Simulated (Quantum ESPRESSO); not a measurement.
# CaO(001) films on Ta(100): a series in the number of film layers, part 3 of 9

What law, if any, do the results for CaO(001) films on Ta(100) follow against the number of film layers?

Quantum ESPRESSO 7.5; plane-wave DFT, PBE, GBRV ultrasoft pseudopotentials.

So far. Step 2 (Variable-cell relaxation of the reference):  The last row is no step: it is a fresh SCF in the final cell with a new plane-wave basis, -0 meV from the row before. Step 3 (Relaxation with pw.x, 0 layers): The relaxation lowers the energy by 36 meV an atom. On the free atoms the largest force ends at 0.000 eV/Å.

### 4. SCF with pw.x, 0 layers

A run against the electrode at this charge.

m0.q0.in

```
&control
  prefix = 'm0.q0'
  outdir = './out'
  pseudo_dir = './pseudo'
  calculation = 'scf'
  tprnfor = .true.
/
&system
  ibrav = 0
  nat = 4
  ntyp = 1
  ecutwfc = 40
  ecutrho = 200
  occupations = 'smearing'
  smearing = 'mv'
  degauss = 0.02
  assume_isolated = 'esm'
  esm_bc = 'bc3'
  tot_charge = 0.0
/
&electrons
  conv_thr = 1e-09
  mixing_beta = 0.25
  electron_maxstep = 160
  mixing_mode = 'local-TF'
  mixing_ndim = 12
/
ATOMIC_SPECIES
  Ta  180.9479  ta_pbe_v1.uspp.F.UPF
CELL_PARAMETERS angstrom
  3.31666479800000 0.00000000000000 0.00000000000000
  0.00000000000000 3.31666479800000 0.00000000000000
  0.00000000000000 0.00000000000000 20.00520020908459
ATOMIC_POSITIONS crystal
  Ta  0.500000000000 0.500000000000 -0.042196058915
  Ta  0.000000000000 0.000000000000 0.033532971085
  Ta  0.500000000000 0.500000000000 0.116428037485
  Ta  0.000000000000 0.000000000000 0.192157067485
K_POINTS automatic
  8 8 1 0 0 0
```

On the command line:

```bash
> OMP_NUM_THREADS=1 mpirun -n 8 pw.x -nk 4 -in m0.q0.in > m0.q0.out
```

Output:

```text
[banner, memory and clock lines left out]
Program PWSCF v.7.5 starts
[citation notice left out]

[...]
Message from routine setup:
[...]
bravais-lattice index     =            0
     lattice parameter (alat)  =       6.2676  a.u.
     unit-cell volume          =    1485.0554 (a.u.)^3
     number of atoms/cell      =            4
     number of atomic types    =            1
     number of electrons       =        52.00
     number of Kohn-Sham states=           31
     kinetic-energy cutoff     =      40.0000  Ry
     charge density cutoff     =     200.0000  Ry
     scf convergence threshold =      1.0E-09
     mixing beta               =       0.2500
     number of iterations used =           12  local-TF  mixing
     Exchange-correlation= SLA  PW   PBE  PBE
                           (   1   4   3   4   0   0   0)

     Effective Screening Medium Method
     Boundary Conditions: Vacuum-Slab-Metal
     total charge in unit cell        =   0.0000
     grid points for fit at edges     =        4

[...]
PseudoPot. # 1 for Ta read from file:
     ./pseudo/ta_pbe_v1.uspp.F.UPF
     Pseudo is Ultrasoft + core correction, Zval = 13.0
     Generated by new atomic code, or converted to UPF format
     Using radial grid of  921 points,  7 beta functions with:
                l(1) =   0
                l(2) =   0
                l(3) =   1
                l(4) =   1
                l(5) =   2
                l(6) =   2
                l(7) =   3
     Q(r) pseudized with  6 coefficients,  rinner =    1.300   1.300   1.300
                                                       1.300   1.300   1.300
                                                       1.300

     atomic species   valence    mass     pseudopotential
     Ta               13.00   180.94790     Ta( 1.00)

      8 Sym. Ops. (no inversion) found

[...]
number of k points=    15  Marzari-Vanderbilt smearing, width (Ry)=  0.0200
[...]
Dense  grid:    70767 G-vectors     FFT dimensions: (  30,  30, 180)

     Smooth grid:    50737 G-vectors     FFT dimensions: (  25,  25, 160)

     Initial potential from superposition of free atoms

     starting charge      51.9956, renormalised to      52.0000

     negative rho (up, down):  3.767E-01 0.000E+00
     Starting wfcs are   52 randomized atomic wfcs

     per-process dynamical memory:    34.6 Mb

     Self-consistent Calculation

     iteration #  1     ecut=    40.00 Ry     beta= 0.25
     Davidson diagonalization with overlap
     ethr =  1.00E-02,  avg # of iterations =  1.1

     negative rho (up, down):  3.790E-01 0.000E+00

     total energy              =    -567.30501640 Ry
     estimated scf accuracy    <       2.32503375 Ry

     iteration #  2     ecut=    40.00 Ry     beta= 0.25
[...]
negative rho (up, down):  3.971E-01 0.000E+00

[...]
total energy              =    -566.75694715 Ry
     estimated scf accuracy    <       1.86530099 Ry

     iteration #  3     ecut=    40.00 Ry     beta= 0.25
[...]
negative rho (up, down):  3.842E-01 0.000E+00

[...]
total energy              =    -566.82747888 Ry
     estimated scf accuracy    <       2.60001311 Ry

     iteration #  4     ecut=    40.00 Ry     beta= 0.25
[...]
negative rho (up, down):  3.842E-01 0.000E+00

[...]
total energy              =    -567.23932832 Ry
     estimated scf accuracy    <       0.46783283 Ry

     iteration #  5     ecut=    40.00 Ry     beta= 0.25
[...]
negative rho (up, down):  3.909E-01 0.000E+00

[...]
total energy              =    -567.18844966 Ry
     estimated scf accuracy    <       0.83649453 Ry

     iteration #  6     ecut=    40.00 Ry     beta= 0.25
[...]
negative rho (up, down):  3.884E-01 0.000E+00

[...]
total energy              =    -567.22294553 Ry
     estimated scf accuracy    <       0.42138091 Ry

[...]
iteration # 80     ecut=    40.00 Ry     beta= 0.25
[...]
negative rho (up, down):  3.920E-01 0.000E+00

[...]
total energy              =    -567.24051016 Ry
     estimated scf accuracy    <          1.7E-09 Ry

     iteration # 81     ecut=    40.00 Ry     beta= 0.25
[...]
negative rho (up, down):  3.920E-01 0.000E+00

[...]
total energy              =    -567.24051015 Ry
     estimated scf accuracy    <          5.2E-09 Ry

     iteration # 82     ecut=    40.00 Ry     beta= 0.25
[...]
negative rho (up, down):  3.920E-01 0.000E+00

[...]
total energy              =    -567.24050988 Ry
     estimated scf accuracy    <          3.0E-09 Ry

     iteration # 83     ecut=    40.00 Ry     beta= 0.25
[...]
negative rho (up, down):  3.920E-01 0.000E+00

[...]
End of self-consistent calculation

          k = 0.0000 0.0000 0.0000 (  6309 PWs)   bands (ev):

   -72.0351 -72.0337 -71.1874 -71.0934 -38.6350 -38.5899 -38.4677 -38.4677
   -38.4280 -38.4280 -37.8656 -37.6751 -37.6751 -37.4258 -37.3214 -37.3214
   -11.2896  -9.2343  -7.7413  -7.3412  -7.0756  -6.4437  -3.9856  -3.8118
    -3.6314  -3.4347  -3.3565  -3.3565  -3.2543  -3.2543  -2.3588

          k = 0.0000 0.1250 0.0000 (  6333 PWs)   bands (ev):

   -72.0333 -72.0321 -71.1836 -71.0966 -38.6527 -38.5940 -38.4877 -38.4832
   -38.4511 -38.4173 -37.8330 -37.7239 -37.6733 -37.3891 -37.3459 -37.3437
   -10.9704  -9.0163  -7.5451  -7.1342  -7.0862  -6.2321  -4.2941  -4.0398
    -4.0241  -3.8509  -3.7274  -3.0177  -3.0166  -2.9591  -2.8096

[...]
the Fermi energy is    -3.8332 ev

!    total energy              =    -567.24050931 Ry
     estimated scf accuracy    <          7.5E-10 Ry
     smearing contrib. (-TS)   =      -0.00094027 Ry
     internal energy E=F+TS    =    -567.23956904 Ry

     The total energy is F=E-TS. E is the sum of the following terms:
     one-electron contribution =  -24453.09309468 Ry
     hartree contribution      =   12208.55453188 Ry
     xc contribution           =    -168.66654398 Ry
     ewald contribution        =   11845.96553774 Ry

     convergence has been achieved in  83 iterations

     negative rho (up, down):  3.920E-01 0.000E+00

     Forces acting on atoms (cartesian axes, Ry/au):

     atom    1 type  1   force =     0.00000000    0.00000000    0.00001897
     atom    2 type  1   force =     0.00000000    0.00000000   -0.00417991
     atom    3 type  1   force =     0.00000000    0.00000000    0.00414392
     atom    4 type  1   force =     0.00000000    0.00000000   -0.00002932

     Total force =     0.005886     Total SCF correction =     0.000075

[...]
```

Run time: 77 s. Hardware: 8 MPI ranks of Arm Neoverse V2, shared host; peak memory 0.94 GiB.

This step gave:

- Fermi energy: -3.833 eV
- vacuum line at the lower end of the cell, over the Fermi level: 3.836 eV
- slope of the potential above: 6.77e-4 eV/Å
- vacuum line at the upper end of the cell, over the Fermi level: 3.833 eV

Electrostatic potential energy of an electron; zero at the Fermi level. Table of potential energy, planar mean by z:

| z (Å) | potential energy, planar mean (eV) |
| --- | --- |
| -10 | 3.84 |
| -9 | 3.84 |
| -8 | 3.84 |
| -7 | 3.84 |
| -6 | 3.83 |
| -5 | 3.83 |
| -4 | 3.78 |
| -3 | 3.41 |
| -2 | 0.495 |
| -1 | -5.16 |
| 0 | -7.33 |
| 1 | -5.37 |
| 2 | -5.37 |
| 3 | -7.33 |
| 4 | -5.16 |
| 5 | 0.501 |
| 6 | 3.41 |
| 7 | 3.78 |
| 8 | 3.83 |
| 9 | 3.83 |

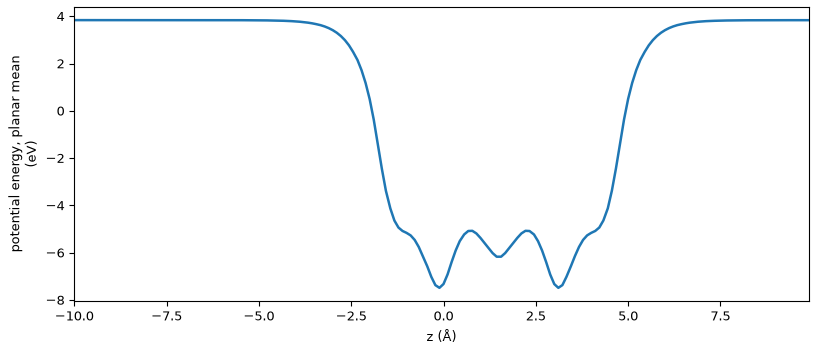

Potential energy, planar mean against z.

### 5. SCF with pw.x, 0 layers

m0.q1.in, as its differences from the input of step 4:

```diff
@@ -1,3 +1,3 @@
 &control
-  prefix = 'm0.q0'
+  prefix = 'm0.q1'
   outdir = './out'
@@ -18,3 +18,3 @@
   esm_bc = 'bc3'
-  tot_charge = 0.0
+  tot_charge = 0.02191
 /
@@ -26,2 +26,3 @@
   mixing_ndim = 12
+  startingpot = 'file'
 /
```

On the command line:

```bash
> cp -r out/m0.q0.save out/m0.q1.save
> OMP_NUM_THREADS=1 mpirun -n 8 pw.x -nk 4 -in m0.q1.in > m0.q1.out
```

Output:

```text
[banner, memory and clock lines left out]
Program PWSCF v.7.5 starts
[citation notice left out]

[...]
Message from routine setup:
[...]
bravais-lattice index     =            0
     lattice parameter (alat)  =       6.2676  a.u.
     unit-cell volume          =    1485.0554 (a.u.)^3
     number of atoms/cell      =            4
     number of atomic types    =            1
     number of electrons       =        51.98
     number of Kohn-Sham states=           31
     kinetic-energy cutoff     =      40.0000  Ry
     charge density cutoff     =     200.0000  Ry
     scf convergence threshold =      1.0E-09
     mixing beta               =       0.2500
     number of iterations used =           12  local-TF  mixing
     Exchange-correlation= SLA  PW   PBE  PBE
                           (   1   4   3   4   0   0   0)

     Effective Screening Medium Method
     Boundary Conditions: Vacuum-Slab-Metal
     total charge in unit cell        =   0.0219
     grid points for fit at edges     =        4

[...]
PseudoPot. # 1 for Ta read from file:
     ./pseudo/ta_pbe_v1.uspp.F.UPF
     Pseudo is Ultrasoft + core correction, Zval = 13.0
     Generated by new atomic code, or converted to UPF format
     Using radial grid of  921 points,  7 beta functions with:
                l(1) =   0
                l(2) =   0
                l(3) =   1
                l(4) =   1
                l(5) =   2
                l(6) =   2
                l(7) =   3
     Q(r) pseudized with  6 coefficients,  rinner =    1.300   1.300   1.300
                                                       1.300   1.300   1.300
                                                       1.300

     atomic species   valence    mass     pseudopotential
     Ta               13.00   180.94790     Ta( 1.00)

      8 Sym. Ops. (no inversion) found

[...]
number of k points=    15  Marzari-Vanderbilt smearing, width (Ry)=  0.0200
[...]
Dense  grid:    70767 G-vectors     FFT dimensions: (  30,  30, 180)

     Smooth grid:    50737 G-vectors     FFT dimensions: (  25,  25, 160)

     The initial density is read from file :
     ./out/m0.q1.save/charge-density

     starting charge      52.0000, renormalised to      51.9781

     negative rho (up, down):  3.918E-01 0.000E+00
     Starting wfcs are   52 randomized atomic wfcs

     per-process dynamical memory:    34.6 Mb

     Self-consistent Calculation

     iteration #  1     ecut=    40.00 Ry     beta= 0.25
     Davidson diagonalization with overlap
     c_bands:  2 eigenvalues not converged
     ethr =  1.00E-05,  avg # of iterations = 20.7

     negative rho (up, down):  3.920E-01 0.000E+00

     total energy              =    -567.23585075 Ry
     estimated scf accuracy    <       1.11453330 Ry

     iteration #  2     ecut=    40.00 Ry     beta= 0.25
[...]
negative rho (up, down):  3.924E-01 0.000E+00

[...]
total energy              =    -567.22317807 Ry
     estimated scf accuracy    <       0.35204927 Ry

     iteration #  3     ecut=    40.00 Ry     beta= 0.25
[...]
negative rho (up, down):  3.921E-01 0.000E+00

[...]
total energy              =    -567.23164514 Ry
     estimated scf accuracy    <       0.01452825 Ry

     iteration #  4     ecut=    40.00 Ry     beta= 0.25
[...]
negative rho (up, down):  3.920E-01 0.000E+00

[...]
total energy              =    -567.23489198 Ry
     estimated scf accuracy    <       0.04534377 Ry

     iteration #  5     ecut=    40.00 Ry     beta= 0.25
[...]
negative rho (up, down):  3.916E-01 0.000E+00

[...]
total energy              =    -567.23598422 Ry
     estimated scf accuracy    <       0.00277403 Ry

     iteration #  6     ecut=    40.00 Ry     beta= 0.25
[...]
c_bands:  1 eigenvalues not converged
[...]
negative rho (up, down):  3.916E-01 0.000E+00

[...]
total energy              =    -567.23647713 Ry
     estimated scf accuracy    <       0.00383515 Ry

[...]
iteration # 53     ecut=    40.00 Ry     beta= 0.25
[...]
negative rho (up, down):  3.920E-01 0.000E+00

[...]
total energy              =    -567.23300108 Ry
     estimated scf accuracy    <       0.00000002 Ry

     iteration # 54     ecut=    40.00 Ry     beta= 0.25
[...]
negative rho (up, down):  3.920E-01 0.000E+00

[...]
total energy              =    -567.23300154 Ry
     estimated scf accuracy    <       0.00000002 Ry

     iteration # 55     ecut=    40.00 Ry     beta= 0.25
[...]
negative rho (up, down):  3.920E-01 0.000E+00

[...]
total energy              =    -567.23299944 Ry
     estimated scf accuracy    <       0.00000003 Ry

     iteration # 56     ecut=    40.00 Ry     beta= 0.25
[...]
negative rho (up, down):  3.920E-01 0.000E+00

[...]
End of self-consistent calculation

          k = 0.0000 0.0000 0.0000 (  6309 PWs)   bands (ev):

   -73.4535 -73.4461 -72.5983 -72.5043 -40.0542 -40.0076 -39.8814 -39.8814
   -39.8417 -39.8417 -39.2767 -39.0863 -39.0863 -38.8372 -38.7324 -38.7324
   -12.7009 -10.6458  -9.1529  -8.7537  -8.4866  -7.8565  -5.3671  -5.1675
    -5.0445  -4.8463  -4.7697  -4.7697  -4.6682  -4.6678  -3.7713

          k = 0.0000 0.1250 0.0000 (  6333 PWs)   bands (ev):

   -73.4518 -73.4444 -72.5945 -72.5075 -40.0714 -40.0119 -39.9023 -39.8960
   -39.8649 -39.8310 -39.2443 -39.1354 -39.0845 -38.8004 -38.7570 -38.7547
   -12.3817 -10.4277  -8.9567  -8.5466  -8.4974  -7.6446  -5.6952  -5.4522
    -5.4115  -5.2623  -5.1181  -4.4306  -4.4162  -4.3657  -4.2243

[...]
the Fermi energy is    -5.2455 ev

!    total energy              =    -567.23300107 Ry
     estimated scf accuracy    <          3.9E-10 Ry
     smearing contrib. (-TS)   =      -0.00093771 Ry
     internal energy E=F+TS    =    -567.23206336 Ry

     The total energy is F=E-TS. E is the sum of the following terms:
     one-electron contribution =  -24447.69356620 Ry
     hartree contribution      =   12203.15663403 Ry
     xc contribution           =    -168.66066893 Ry
     ewald contribution        =   11845.96553774 Ry

     convergence has been achieved in  56 iterations

     negative rho (up, down):  3.920E-01 0.000E+00

     Forces acting on atoms (cartesian axes, Ry/au):

     atom    1 type  1   force =     0.00000000    0.00000000   -0.00012091
     atom    2 type  1   force =     0.00000000    0.00000000   -0.00383045
     atom    3 type  1   force =     0.00000000    0.00000000    0.00480186
     atom    4 type  1   force =     0.00000000    0.00000000   -0.00076013

     Total force =     0.006191     Total SCF correction =     0.000152

[...]
```

Wall time 56 s (8 MPI ranks); peak memory 0.94 GiB.

This step gave:

```
Fermi energy                                                   : -5.245 eV
vacuum line at the lower end of the cell, over the Fermi level : 3.838 eV
slope of the potential above                                   : 0.3597 eV/Å
vacuum line at the upper end of the cell, over the Fermi level : 5.245 eV
```

Electrostatic potential energy of an electron; zero at the Fermi level. Potential energy, planar mean against z:

| z (Å) | potential energy, planar mean (eV) |
| --- | --- |
| -10 | 3.84 |
| -9 | 3.84 |
| -8 | 3.84 |
| -7 | 3.84 |
| -6 | 3.84 |
| -5 | 3.83 |
| -4 | 3.78 |
| -3 | 3.41 |
| -2 | 0.497 |
| -1 | -5.16 |
| 0 | -7.32 |
| 1 | -5.37 |
| 2 | -5.37 |
| 3 | -7.33 |
| 4 | -5.16 |
| 5 | 0.460 |
| 6 | 3.48 |
| 7 | 4.13 |
| 8 | 4.52 |
| 9 | 4.88 |

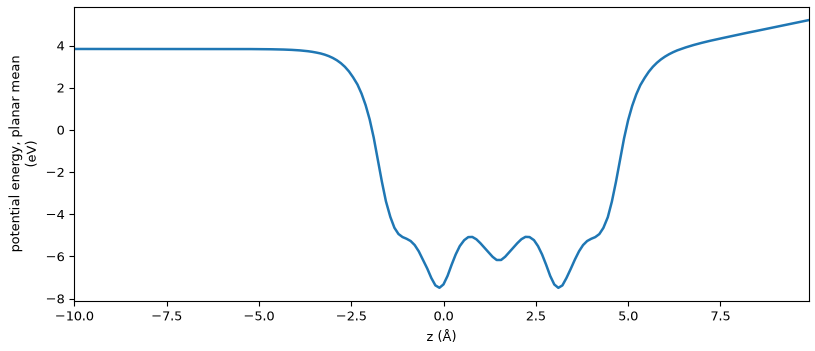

Potential energy, planar mean against z.

[end of part 3 of 9]

[Logs are printed without paths, hosts, clocks, repeated set-up lines and the standing remarks that a program may print on its own settings, such as how far it seeks lower states.]

[Hosts, paths, dates, database ids (printed as entryN), source tags and the programs' standing remarks are cut or masked in the printed files.]

[Maps of the electrostatic potential energy from the unnamed code leave out the sawtooth potential of an applied field or a dipole correction, so their vacuum need not be flat; planar profiles and work functions include it.]
